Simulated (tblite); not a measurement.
**C₄H₇BO: geometry relaxation**

- system: C₄H₇BO, SMILES C#CBCOC
- method: GFN2-xTB geometry optimisation, gas phase (tblite 0.8.0)

It belongs to a series of runs on one base structure; here: H on B replaced by CH2OCH3.

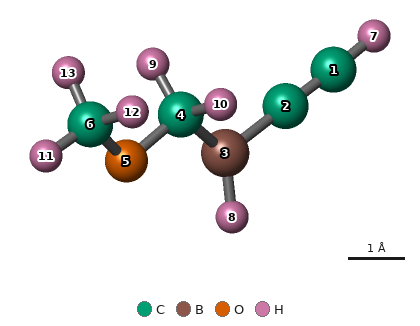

Fig. 1: The starting structure (ball-and-stick view, seen at a tilt; atoms are numbered from 1 in the order of the input). Bond lengths as drawn: B–C 1.54 to 1.60 Å, B–H 1.17 Å, C–C 1.21 Å, C–H 1.06 to 1.12 Å and C–O 1.39 to 1.40 Å.

Input file:
```
{"job": {"kind": "relax", "xc": "GFN2-xTB", "basis": "xTB"}, "charge": 0, "multiplicity": 1}
C      3.409800     1.016900    -0.076000
C      2.455600     0.291800    -0.273400
B      1.248800    -0.641600    -0.514800
C     -0.192300    -0.010400    -0.248100
O     -1.221200    -0.923400    -0.518500
C     -2.441600    -0.315700    -0.262900
H      4.219700     1.680900     0.082900
H      1.439900    -1.790100    -0.418100
H     -0.394800     0.873200    -0.857000
H     -0.260700     0.213600     0.846500
H     -3.316900    -0.948700    -0.456200
H     -2.444700    -0.044200     0.815900
H     -2.505900     0.598100    -0.860600
```

The first line tells a small driver script what to run in tblite; the rest is the geometry in Å.

Launched with:
```bash
OMP_NUM_THREADS=1 python <driver script> task.json out
```

Output:
```
step      E/eV     max force
  0    -471.32663    1.817
  1    -471.42018    1.179
  2    -471.45951    2.949
  3    -471.51268    1.379
  4    -471.53260    0.353
  5    -471.54582    0.217
  6    -471.55273    0.274
  7    -471.55974    0.252
  8    -471.57034    0.309
  9    -471.58099    0.262
 10    -471.58802    0.202
 11    -471.59169    0.170
 12    -471.59445    0.133
 13    -471.59709    0.145
 14    -471.59907    0.116
 15    -471.60029    0.103
 16    -471.60124    0.091
 17    -471.60230    0.084
 18    -471.60341    0.072
 19    -471.60431    0.071
 20    -471.60493    0.065
 21    -471.60547    0.073
 22    -471.60612    0.089
 23    -471.60679    0.081
 24    -471.60733    0.054
 25    -471.60765    0.037
 26    -471.60786    0.040
 27    -471.60804    0.043
 28    -471.60822    0.039
 29    -471.60839    0.031
 30    -471.60855    0.039
 31    -471.60871    0.045
 32    -471.60890    0.038
 33    -471.60913    0.044
 34    -471.60936    0.050
 35    -471.60957    0.046
 36    -471.60977    0.038
 37    -471.61003    0.042
 38    -471.61039    0.052
 39    -471.61079    0.046
 40    -471.61108    0.035
 41    -471.61121    0.025
 42    -471.61126    0.016
 43    -471.61130    0.012
 44    -471.61134    0.015
 45    -471.61137    0.015
 46    -471.61140    0.014
 47    -471.61143    0.016
 48    -471.61149    0.021
 49    -471.61155    0.022
 50    -471.61160    0.017
 51    -471.61163    0.015
 52    -471.61166    0.015
 53    -471.61170    0.023
 54    -471.61178    0.033
 55    -471.61189    0.034
 56    -471.61198    0.021
 57    -471.61202    0.013
 58    -471.61205    0.012
 59    -471.61207    0.013
 60    -471.61209    0.013
 61    -471.61211    0.009
```

Trajectory as extended XYZ (Å, eV, eV/Å), 8 of the 62 frames kept, from step=0 to step=61:
```
13
Properties=species:S:1:pos:R:3:forces:R:3 step=0 energy=-471.32663
C     3.4098    1.0169   -0.0760   -0.6330  -0.3720  -0.2070
C     2.4556    0.2918   -0.2734   -0.0830   0.0150  -0.2910
B     1.2488   -0.6416   -0.5148    0.9380   0.8160   1.3250
C    -0.1923   -0.0104   -0.2481    0.6110  -0.7430  -0.0770
O    -1.2212   -0.9234   -0.5185   -0.3650  -0.9250  -0.4870
C    -2.4416   -0.3157   -0.2629   -0.4260   0.2610   0.7630
H     4.2197    1.6809    0.0829   -0.1790  -0.2240   0.0140
H     1.4399   -1.7901   -0.4181   -0.1350  -0.0180  -0.4200
H    -0.3948    0.8732   -0.8570    0.1860   0.5320   0.2520
H    -0.2607    0.2136    0.8465    0.2550   0.4260  -0.4620
H    -3.3169   -0.9487   -0.4562    0.5490  -0.1070  -0.1350
H    -2.4447   -0.0442    0.8159   -0.3730   0.1440  -0.2600
H    -2.5059    0.5981   -0.8606   -0.3470   0.1960  -0.0150
13
Properties=species:S:1:pos:R:3:forces:R:3 step=9 energy=-471.58099
C     3.3834    1.0288   -0.1009    0.0810   0.0260   0.0690
C     2.4371    0.2985   -0.2706    0.0590  -0.1240   0.1120
B     1.2804   -0.6618   -0.3808    0.1470  -0.0030  -0.2070
C    -0.1619   -0.0466   -0.2528    0.0310   0.0730   0.0600
O    -1.2438   -0.9122   -0.5299    0.0110   0.0280   0.0550
C    -2.4696   -0.2984   -0.2417    0.0090  -0.0290  -0.0830
H     4.2175    1.6577    0.0723   -0.2090  -0.1070  -0.1170
H     1.4525   -1.8153   -0.5056    0.0000   0.1410   0.0090
H    -0.2923    0.8865   -0.8260    0.0850   0.0090  -0.0900
H    -0.2242    0.2781    0.8015   -0.0510   0.0560   0.1710
H    -3.2487   -1.0173   -0.4851   -0.0400   0.0340   0.0190
H    -2.5339   -0.0133    0.8160   -0.0500  -0.0780   0.0750
H    -2.6007    0.6158   -0.8367   -0.0710  -0.0260  -0.0740
13
Properties=species:S:1:pos:R:3:forces:R:3 step=17 energy=-471.60230
C     3.3824    1.0164   -0.0891    0.0800   0.0260   0.0030
C     2.4557    0.2585   -0.2346   -0.0150   0.0100   0.0410
B     1.2845   -0.6698   -0.3796    0.0670  -0.0170  -0.0250
C    -0.1479   -0.0252   -0.2256    0.0030   0.0290   0.0060
O    -1.2367   -0.8840   -0.5116    0.0110   0.0040   0.0190
C    -2.4823   -0.2991   -0.2424    0.0120  -0.0280  -0.0350
H     4.2040    1.6640    0.0356   -0.0410  -0.0270  -0.0200
H     1.4566   -1.8105   -0.5544   -0.0680  -0.0220  -0.0290
H    -0.2274    0.8920   -0.8347   -0.0480   0.0110  -0.0210
H    -0.2238    0.3254    0.8202   -0.0370   0.0310   0.0530
H    -3.2381   -1.0390   -0.4946   -0.0260  -0.0450  -0.0110
H    -2.5813   -0.0308    0.8175    0.0160   0.0150   0.0230
H    -2.6499    0.6025   -0.8470    0.0440   0.0130  -0.0030
13
Properties=species:S:1:pos:R:3:forces:R:3 step=26 energy=-471.60786
C     3.3975    1.0032   -0.0886    0.0070   0.0230   0.0140
C     2.4658    0.2459   -0.2039   -0.0120  -0.0020  -0.0220
B     1.2829   -0.6638   -0.3713    0.0040   0.0120   0.0010
C    -0.1465   -0.0097   -0.2080   -0.0080   0.0140   0.0040
O    -1.2221   -0.8866   -0.4911    0.0000   0.0040   0.0160
C    -2.4746   -0.3096   -0.2450   -0.0080  -0.0080  -0.0030
H     4.2072    1.6679    0.0162    0.0030  -0.0400  -0.0030
H     1.4089   -1.8021   -0.5978    0.0130   0.0120  -0.0060
H    -0.2367    0.8949   -0.8357    0.0000   0.0050  -0.0110
H    -0.2407    0.3600    0.8302    0.0020   0.0030   0.0220
H    -3.2221   -1.0563   -0.5036   -0.0220  -0.0180  -0.0120
H    -2.5892   -0.0342    0.8120    0.0030   0.0010   0.0260
H    -2.6349    0.5909   -0.8535    0.0190  -0.0060  -0.0250
13
Properties=species:S:1:pos:R:3:forces:R:3 step=35 energy=-471.60957
C     3.4004    1.0029   -0.0852    0.0410  -0.0140  -0.0150
C     2.4622    0.2553   -0.2097    0.0180  -0.0060   0.0070
B     1.2781   -0.6509   -0.3724    0.0020   0.0230  -0.0070
C    -0.1501   -0.0011   -0.1931   -0.0170  -0.0020  -0.0050
O    -1.2164   -0.8925   -0.4651   -0.0150  -0.0040   0.0070
C    -2.4749   -0.3191   -0.2455   -0.0120   0.0070   0.0020
H     4.2325    1.6391    0.0139   -0.0030   0.0090   0.0120
H     1.4040   -1.7845   -0.6218    0.0090   0.0100   0.0020
H    -0.2473    0.8956   -0.8322   -0.0110  -0.0080  -0.0140
H    -0.2453    0.3827    0.8399    0.0060  -0.0170   0.0130
H    -3.2191   -1.0677   -0.5093    0.0010  -0.0220  -0.0090
H    -2.6059   -0.0337    0.8068   -0.0090   0.0110   0.0270
H    -2.6227    0.5744   -0.8666   -0.0100   0.0110  -0.0210
13
Properties=species:S:1:pos:R:3:forces:R:3 step=44 energy=-471.61134
C     3.4300    0.9876   -0.0893    0.0020   0.0030   0.0060
C     2.4686    0.2698   -0.2141    0.0010  -0.0020   0.0080
B     1.2769   -0.6273   -0.3782   -0.0040   0.0090  -0.0070
C    -0.1574    0.0065   -0.1781   -0.0040   0.0000  -0.0050
O    -1.2178   -0.8993   -0.4289    0.0030  -0.0060  -0.0080
C    -2.4834   -0.3280   -0.2448    0.0020   0.0000  -0.0030
H     4.2690    1.6129    0.0208    0.0030  -0.0030  -0.0030
H     1.4075   -1.7552   -0.6497   -0.0020  -0.0040   0.0010
H    -0.2725    0.8921   -0.8295   -0.0010   0.0060   0.0020
H    -0.2460    0.4000    0.8516    0.0060  -0.0020   0.0010
H    -3.2156   -1.0869   -0.5136   -0.0030  -0.0100   0.0080
H    -2.6406   -0.0248    0.7994    0.0030   0.0050   0.0100
H    -2.6230    0.5530   -0.8858   -0.0070   0.0050  -0.0120
13
Properties=species:S:1:pos:R:3:forces:R:3 step=52 energy=-471.61166
C     3.4348    0.9856   -0.0839    0.0030  -0.0070  -0.0070
C     2.4699    0.2722   -0.2080   -0.0010  -0.0010  -0.0080
B     1.2762   -0.6210   -0.3817   -0.0040   0.0050   0.0040
C    -0.1588    0.0103   -0.1801   -0.0020   0.0050   0.0040
O    -1.2180   -0.8976   -0.4290    0.0100  -0.0060  -0.0050
C    -2.4856   -0.3304   -0.2455    0.0080  -0.0030  -0.0020
H     4.2800    1.6037    0.0200   -0.0060  -0.0010   0.0100
H     1.4053   -1.7487   -0.6553    0.0040  -0.0020  -0.0030
H    -0.2797    0.8989   -0.8259    0.0040   0.0030  -0.0050
H    -0.2412    0.3990    0.8519   -0.0120   0.0000   0.0090
H    -3.2144   -1.0967   -0.5033   -0.0030  -0.0030   0.0040
H    -2.6410   -0.0179    0.7963    0.0070   0.0070   0.0050
H    -2.6318    0.5432   -0.8955   -0.0090   0.0010  -0.0050
13
Properties=species:S:1:pos:R:3:forces:R:3 step=61 energy=-471.61211
C     3.4433    0.9778   -0.0815    0.0020   0.0050   0.0020
C     2.4710    0.2756   -0.2099    0.0020   0.0020   0.0000
B     1.2738   -0.6119   -0.3850    0.0040  -0.0010  -0.0030
C    -0.1614    0.0174   -0.1797   -0.0020   0.0000  -0.0030
O    -1.2158   -0.8938   -0.4369   -0.0030   0.0010   0.0080
C    -2.4861   -0.3347   -0.2473    0.0020   0.0020   0.0000
H     4.2917    1.5903    0.0302   -0.0030  -0.0020   0.0020
H     1.4024   -1.7383   -0.6644   -0.0030  -0.0030  -0.0020
H    -0.2839    0.9099   -0.8201    0.0020   0.0000  -0.0030
H    -0.2489    0.3985    0.8550   -0.0020  -0.0020  -0.0010
H    -3.2112   -1.1130   -0.4792    0.0010   0.0060   0.0000
H    -2.6294   -0.0025    0.7904    0.0030  -0.0020   0.0000
H    -2.6500    0.5252   -0.9118   -0.0040  -0.0060  -0.0010
```

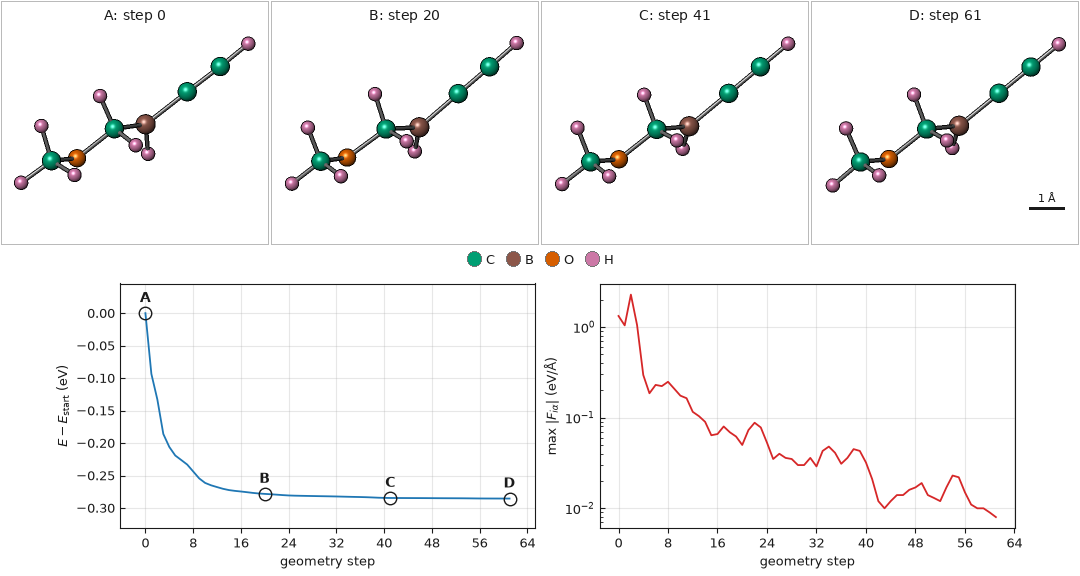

Fig. 2: Frames of the relaxation (ball-and-stick view, seen at a tilt) above the curves, on which the letters mark them (steps are counted from 0).

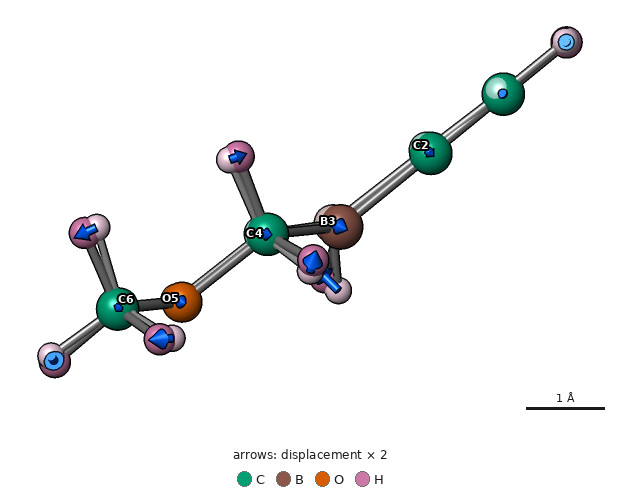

Fig. 3: Start (faint) and end (solid) with the displacements as blue arrows, magnified 2 times (ball-and-stick view, seen at a tilt). The two geometries are laid on each other by the best rigid fit. The largest move after the best rigid fit is that of H8, 0.26 Å. Largest moves by element: H 0.26 Å, B 0.14 Å, O 0.09 Å, C 0.08 Å. Among the contacts that change: C2–B3 1.545 → 1.501 Å, B3–C4 1.596 → 1.580 Å, C4–O5 1.402 → 1.417 Å, O5–C6 1.387 → 1.401 Å. Among the angles that change: O5–C6–H11 114.6° → 106.8°, H9–C4–H10 111.8° → 104.8°, O5–C6–H12 106.7° → 111.5°. The energy falls by 0.285 eV in 61 geometry steps. The largest force component goes from 1.3 to 0.008 eV/Å. (Atoms are counted from 1 in the order of the input.)

Summary:

```json
{"quantity": "outcome", "value": "converged"}
{"quantity": "total energy", "value": "−471.6121 eV"}
{"quantity": "hardware", "value": "1 CPU thread, shared host"}
{"quantity": "peak memory", "value": "0.18 GiB"}
```

Time and hardware: the GFN2-xTB geometry optimisation behind this (13 atoms in its input) took 0.39 s of wall time on one thread of Arm Neoverse N1. The machine was shared with other jobs, which can slow a run.
